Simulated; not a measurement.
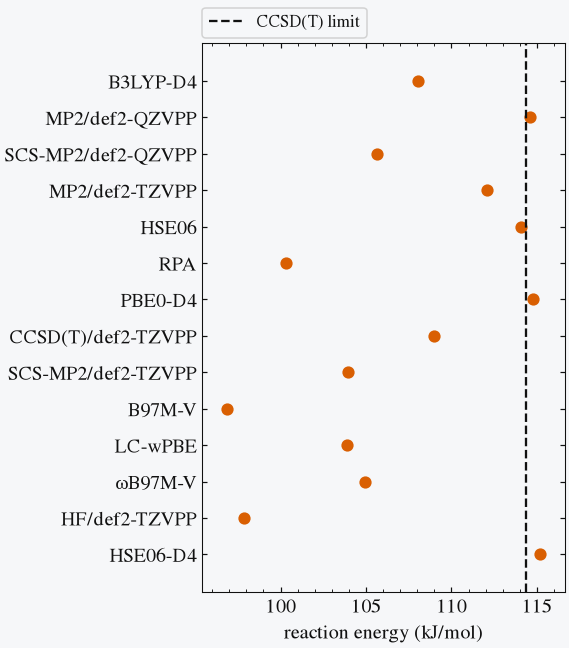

Electronic reaction energy of GaAsH₄ ([GaH2][AsH2]) + NH₃ (N) → AsNH₄ (N[AsH2]) + GaH₃ ([GaH3]) (SMILES in brackets) at several levels (functionals in def2-TZVPP unless a basis is named), isolated molecules at PBE0-D4 triple-zeta geometries, minima by their frequencies, no zero-point or thermal terms. The line is frozen-core CCSD(T) at the basis limit (MP2 extrapolated from triple and quadruple zeta, plus CCSD(T) less MP2 in a smaller set). RPA holds a correlation term that converges slowly with the basis, so part of the distance to the limit is basis error. No dispersion term is added to HSE06 and LC-wPBE. The distance of MP2/def2-QZVPP, SCS-MP2/def2-QZVPP, MP2/def2-TZVPP, CCSD(T)/def2-TZVPP and SCS-MP2/def2-TZVPP to the limit includes basis error. The limit lies 5.4 kJ/mol from CCSD(T)/def2-TZVPP, so the line itself is uncertain by a part of that.

What do zero-point energy and temperature add?

Answer. Zero-point change −7.1 kJ/mol; at 298.15 K and 1 bar the CCSD(T) limit plus thermal terms gives an enthalpy of reaction of 104.9 and a free energy of 108.1 kJ/mol (harmonic PBE0-D4 modes, ideal gas).

What range do the values span, the line included?

Answer. From 96.9 kJ/mol (B97M-V) to 115.2 kJ/mol (HSE06-D4).

Note: no scalar relativity up to krypton; outer-core shells are correlated without core-valence functions, which makes the correlated values less sure.
